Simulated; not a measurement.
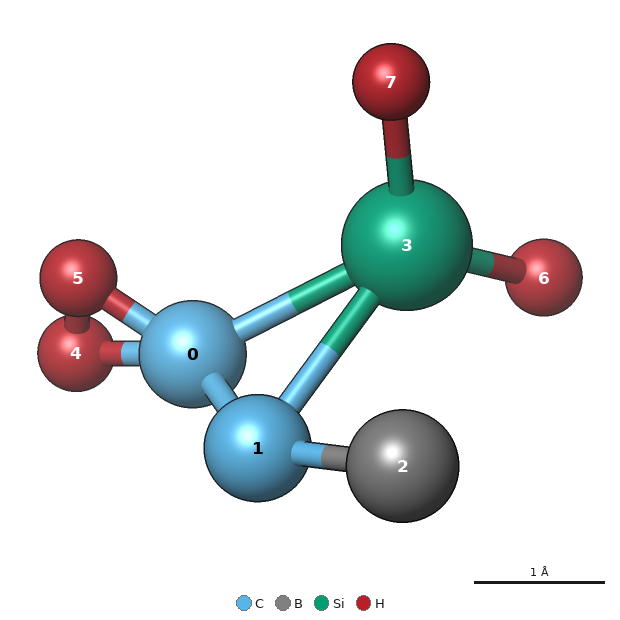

The structure as it stands in the input. Atoms are numbered from 0, in the order of the input.

Input:

```yaml
crystal:
  periodic: [false, false, false]
  atoms:
    - {symbol: C, position_ang: [0.368377, 0.650402, -1.160898]}
    - {symbol: C, position_ang: [-0.035528, 1.076973, -0.002126]}
    - {symbol: B, position_ang: [-0.455130, 0.661051, 1.287823]}
    - {symbol: Si, position_ang: [0.088658, -0.934752, -0.170188]}
    - {symbol: H, position_ang: [0.671943, 1.079262, -2.106970]}
    - {symbol: H, position_ang: [1.262842, 0.772939, -1.716341]}
    - {symbol: H, position_ang: [-1.130775, -1.669376, -0.534913]}
    - {symbol: H, position_ang: [1.322745, -1.586817, 0.289779]}
basis:
  gaussian: {orbitals: def2-SVP}
total_charge: 1
hamiltonian: {xc: pbe, dispersion: d4}
relax: {f_tol: 0.03, max_steps: 250}
```

It was started with:

```sh
dft run in.yaml --threads 2 --pin off --events-out ev --progress --plain --max-ram 4352MiB
```

What the program printed (its end):

```
898 factors; their error is unknown
mean field -10669.36147359 eV, -392.0918022016 hartree, gradient 2.2e-5 eV, S^2 0.000000; 1 other end points of the search recorded, 0 dependent functions left out
the calculation of the forces begins
reference -10669.36150868 eV, -392.0918034912 hartree; 17, 17 occupied and 63, 63 virtual orbitals, 898 factors
Total energy: -10669.49159219 eV, -392.0965839719 hartree
Atom 0 at     0.975151     1.838798    -1.662718 Å, force    -0.003061     0.002103     0.000665 eV/Å
Atom 1 at     0.560792     0.773567    -0.995301 Å, force     0.004416     0.011504    -0.008549 eV/Å
Atom 2 at     0.123218    -0.350430    -0.292853 Å, force    -0.003530    -0.006091     0.007917 eV/Å
Atom 3 at    -0.468435    -1.868666     0.661489 Å, force     0.002270     0.003887    -0.004964 eV/Å
Atom 4 at     1.215072     1.789251    -2.746231 Å, force    -0.001796     0.001879     0.018544 eV/Å
Atom 5 at     1.098941     2.825616    -1.167573 Å, force    -0.002279    -0.022157    -0.009256 eV/Å
Atom 6 at    -1.923800    -2.184546     0.759837 Å, force     0.006380     0.004336    -0.001313 eV/Å
Atom 7 at     0.512191    -2.773908     1.329517 Å, force    -0.002400     0.004540    -0.003045 eV/Å
Dipole moment:    -0.017742    -0.044295     0.028164 e Å
```

Run time: the run behind this (8 atoms in its input) took 27 s on 2 threads of Intel Xeon Platinum 8488C. The host was shared with other jobs. The program was a development build.
